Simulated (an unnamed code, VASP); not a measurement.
# Be9Al16S9N16 (BeS(110)/AlN(11-20) interface) in two plane-wave programs

Wanted: the spread between two codes on one cell, functional and k mesh. The cell is taken from a series of runs on this material, whose earlier steps may have relaxed or scaled it; both programs get it as it stands.

Method: plane waves, with VASP 6.6.1 beside it; single point at PBEsol, in the unnamed code.

## 1. The structure

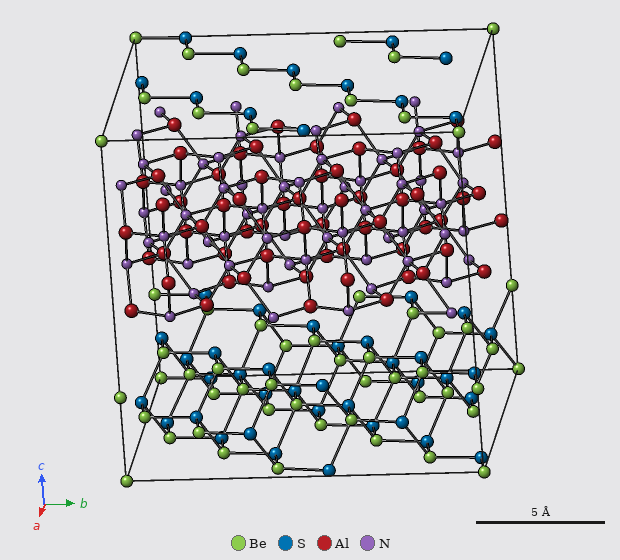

The cell as given, from the side, with the c axis up (beryllium green, sulfur blue, aluminium red, nitrogen purple). Bonds to atoms that aren't drawn are left out. Some periodic images of atoms are drawn too.

The cell holds 200 atoms: 36 Be, 36 S, 64 Al and 64 N. Cell: a = 14.184 Å, b = 14.184 Å, c = 13.884 Å, α = 90.0°, β = 90.0°, γ = 86.6°. Zinc-blende BeS(110), 3 repeat layers, 12 surface cells, strained +0.00 and +0.00 %; wurtzite AlN(11-20), 4 layers, 8 cells, -3.38 and -3.38 %; outer planes 2.83 A apart and 2.82 A at the second interface of the periodic stack; (so at first; earlier steps may have moved the atoms), displaced by a Gaussian of 0.02 A. The structure's axis is c.

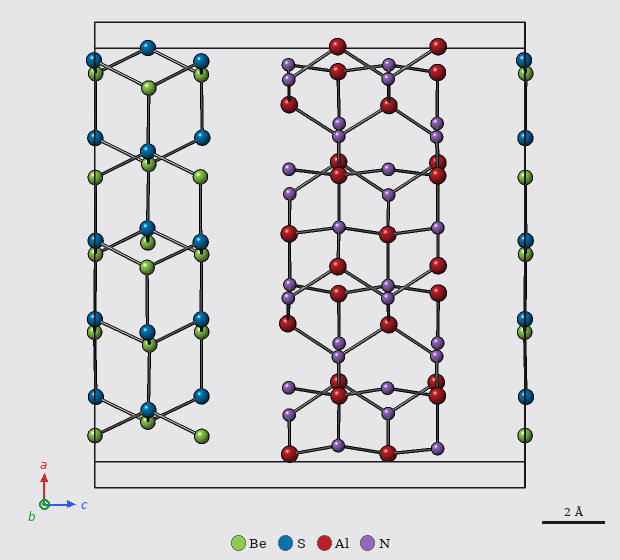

A slice 6 Å thick through the middle of the cell. Bonds to atoms that aren't drawn are left out.

## 2. VASP: single point, PBEsol

A single point gives forces, pressure and levels at one fixed geometry, so differences don't come from the geometry; what else differs is listed under the comparison.

Lines of VASP's logs that name or quote its potential files are left out.

INCAR reads:

```
SYSTEM = Be9Al16S9N16
PREC = Accurate
ENCUT = 520
EDIFF = 1E-05
NELM = 100
ISMEAR = -1
SIGMA = 0.025
LREAL = Auto
ALGO = Fast
GGA = PS
NBANDS = 540
LORBIT = 11
LWAVE = .FALSE.
LCHARG = .FALSE.
ISIF = 2
```

POSCAR reads:

```
Be9Al16S9N16
1.0
   14.1838000000      0.0000000000      0.0000000000
    0.8343400000     14.1592400000      0.0000000000
    0.0000000000      0.0000000000     13.8841100000
Be S Al N
36 36 64 64
Direct
    0.4148700000      0.9147000000      0.0029800000
    0.6268000000      0.8726800000      0.1240300000
    0.4170500000      0.9161300000      0.2484900000
    0.8346800000      0.8339700000      0.9982000000
    0.0437000000      0.7917100000      0.1250000000
    0.8332200000      0.8302400000      0.2473900000
    0.2502400000      0.7491900000      0.0001800000
    0.4593400000      0.7084700000      0.1212300000
    0.2495900000      0.7481100000      0.2467400000
    0.6665300000      0.6680300000      0.0009300000
    0.8724900000      0.6268900000      0.1253300000
    0.6679000000      0.6658100000      0.2453800000
    0.0842300000      0.5812900000      0.0001400000
    0.2930300000      0.5403000000      0.1270300000
    0.0821800000      0.5822400000      0.2484700000
    0.5019100000      0.4970000000      0.0013200000
    0.7088700000      0.4575200000      0.1250800000
    0.5012800000      0.4964600000      0.2479700000
    0.9179200000      0.4167500000      0.0016100000
    0.1272800000      0.3719600000      0.1231700000
    0.9151600000      0.4157300000      0.2473800000
    0.3338600000      0.3350200000      0.9991600000
    0.5398000000      0.2913600000      0.1231200000
    0.3350100000      0.3308100000      0.2481100000
    0.7508700000      0.2494200000      0.0008000000
    0.9565600000      0.2083700000      0.1241100000
    0.7513600000      0.2508700000      0.2483600000
    0.1666400000      0.1652500000      0.9995300000
    0.3764600000      0.1268700000      0.1217700000
    0.1665000000      0.1660300000      0.2489700000
[... 164 atom lines left out ...]
    0.5592800000      0.5607300000      0.5675200000
    0.5184400000      0.7684300000      0.5660400000
    0.6836900000      0.6883200000      0.6824200000
    0.6421900000      0.8952500000      0.6832300000
    0.5581100000      0.5614100000      0.7972800000
    0.5190600000      0.7691700000      0.7980300000
```

KPOINTS reads:

```
Automatic mesh
0
Gamma
1 1 1
0 0 0
```

Potentials, in the order of the species: Be, S, Al and N (PBE family, release 64).

On the command line:

```console
> export OMP_NUM_THREADS=5
> mpirun -np 1 vasp_gam
```

Numbers of over 12 decimals in the logs are rounded to 6 here.

What it wrote:

```text
[banner, memory and clock lines left out]
running    1 mpi-ranks, on    1 nodes
[...]
Offloading initialized ...    1 GPUs detected
[...]
|                                                                             |
|               ----> ADVICE to this user running VASP <----                  |
|                                                                             |
|     You enforced a specific xc type in the INCAR file but a different       |
|     [... a line on the potential file left out ...]
|     I HOPE YOU KNOW WHAT YOU ARE DOING!                                     |
|                                                                             |

 LDA part: xc-table for (Slater+PW92), standard interpolation
 POSCAR, INCAR and KPOINTS ok, starting setup
[...]
entering main loop
       N       E                     dE             d eps       ncg     rms          rms(c)
DAV:   1     0.579643660319E+04    0.57964E+04   -0.40076E+05  1080   0.138E+03
DAV:   2    -0.640284599822E+03   -0.64367E+04   -0.60409E+04  1372   0.293E+02
DAV:   3    -0.145323968042E+04   -0.81296E+03   -0.79914E+03  1376   0.115E+02
DAV:   4    -0.148255514726E+04   -0.29315E+02   -0.29129E+02  1288   0.246E+01
[...]
RMM:  15    -0.127696953299E+04   -0.62856E-04   -0.79284E-04  1508   0.306E-02    0.442E-02
RMM:  16    -0.127696952876E+04    0.42332E-05   -0.12213E-04  1301   0.134E-02    0.134E-02
RMM:  17    -0.127696952975E+04   -0.98691E-06   -0.23978E-05   980   0.706E-03
   1 F= -.12769695E+04 E0= -.12769695E+04  d E =-.639520E-06
```

From OUTCAR (step 2):

```text
  FREE ENERGIE OF THE ION-ELECTRON SYSTEM (eV)
  ---------------------------------------------------
  free  energy   TOTEN  =     -1276.9695297485 eV

  energy  without entropy=    -1276.9695291090  energy(sigma->0) =    -1276.96952943
```

The run ends at a pressure of -1.08 GPa, with forces up to 2.6 eV/Å.

(Continued in part 2 of 2.)

[Lines on the potential files, build, host, timing and source positions are cut from VASP's logs without a mark.]

[Logs are printed without paths, hosts, clocks, repeated set-up lines and the standing remarks that a program may print on its own settings, such as how far it seeks lower states.]

[Hosts, paths, dates, database ids (printed as entryN), source tags and the programs' standing remarks are cut or masked in the printed files.]
